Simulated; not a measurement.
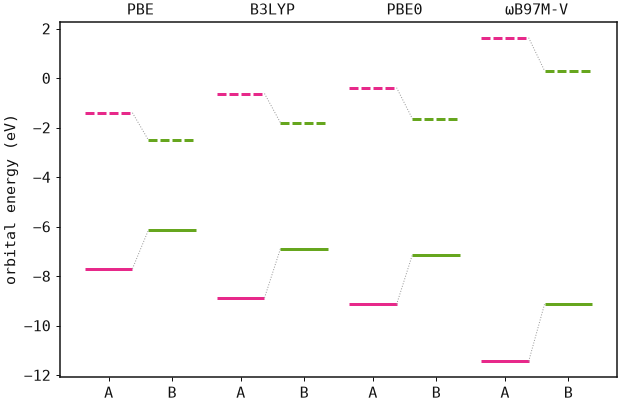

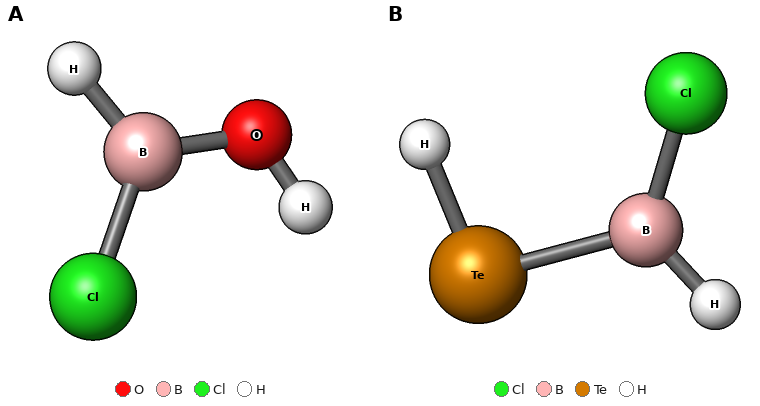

One change: A, BH₂OCl (SMILES OBCl), becomes B, BH₂TeCl (SMILES ClB[TeH]). OH on B is replaced by TeH. HOMO (solid) and LUMO (dashed) computed in def2-TZVPP at PBE0-D4/def2-TZVP geometries, both minima by their frequencies, gas phase. Empty levels above zero depend strongly on the basis.

**What does the change do to HOMO and LUMO?**

PBE: the HOMO rises by 1.55 eV, the LUMO falls by 1.09 eV, and the separation goes from 6.31 to 3.66 eV. B3LYP: the HOMO rises by 1.98 eV, the LUMO falls by 1.17 eV, and the separation goes from 8.26 to 5.11 eV. PBE0: the HOMO rises by 2.02 eV, the LUMO falls by 1.26 eV, and the separation goes from 8.76 to 5.48 eV. ωB97M-V: the HOMO rises by 2.31 eV, the LUMO falls by 1.33 eV, and the separation goes from 13.08 to 9.44 eV.

**Do the functionals agree on the effect?**

They agree on the direction for both levels; the HOMO shift lies between 1.55 and 2.31 eV and the LUMO shift between −1.33 and −1.09 eV, while the separations themselves differ by up to 6.8 eV between functionals.

Note: core potentials past krypton; spin-orbit coupling is left out, and with Te it can shift these values.
